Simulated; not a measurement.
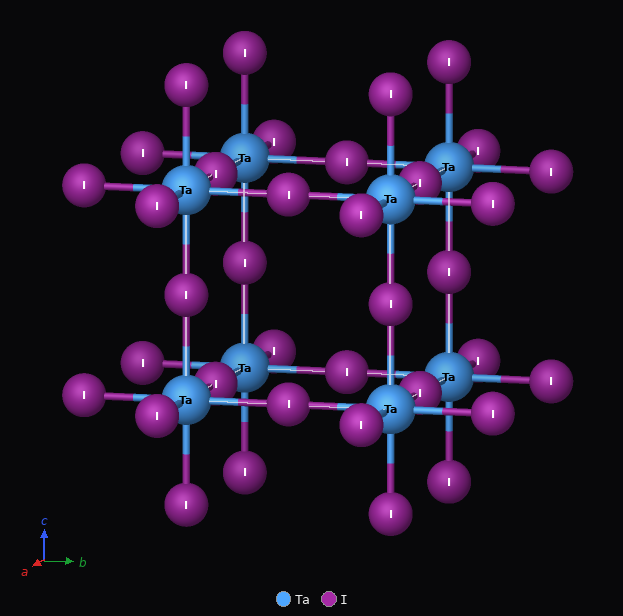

A ball-and-stick picture of a crystal structure, seen slightly off an axis. Lines trace the edges of the conventional unit cell. Neighbours across the faces are drawn wherever a bond reaches them.

TaI3, ReO₃ type, space group Pm-3m (No. 221), a = 5.608 Å, b = 5.608 Å, c = 5.608 Å, α = 90.00°, β = 90.00°, γ = 90.00°. Provenance: a structure type filled with these elements by a generator (whether the compound takes this form wasn't checked). Earlier steps of the study, as a rule a relaxation of our own, may have changed the cell and positions, so they can lie some per cent off the listed ones. It went into a calculation with the program.

This one geometry was computed with an electronic-structure code (DFT, plane waves, PAW) at four levels of theory: PBE, r2SCAN, PBEsol and LDA.

Which level gives the highest pressure at this volume, and what does that say about its equilibrium volume?

Highest: PBE (0.0 GPa) and r2SCAN (0.1 GPa), which points to the largest equilibrium volume. Lowest, with the smallest volume: LDA (-3.0 GPa). Levels within 0.5 GPa of each other can't be told apart.

How does the band gap change with the level of theory?

All levels give a metal.

Collect the results in a table.

| level | cutoff (eV) | k-mesh of the run's cell | gap (eV) | pressure (GPa) | absolute moment (μB/atom) |
| --- | --- | --- | --- | --- | --- |
| PBE | 420 | 6×6×3 | metal | 0.0 | 0.36 |
| r2SCAN | 500 | 6×6×3 | metal | 0.1 | 0.47 |
| PBEsol | 420 | 6×6×3 | metal | -1.8 | 0.33 |
| LDA | 420 | 6×6×3 | metal | -3.0 | 0.25 |

Gaps are taken on the k-mesh, the band path or extra points of each run.

Wall-clock times with 8 atoms in the input: LDA single point, 24 s; PBEsol single point, 24 s; r2SCAN single point, 2.1 min; PBE single point, 4.9 min. They ran on 2 threads of Arm Neoverse V2. Launch command: `dft run input.yaml --threads 2 --pin off --max-ram 2662MiB --backend cpu --events-out ev --progress --plain --runs-dir out`. Each time covers all that its run computed. The hosts were shared, so the times are rough. The program was a development build.
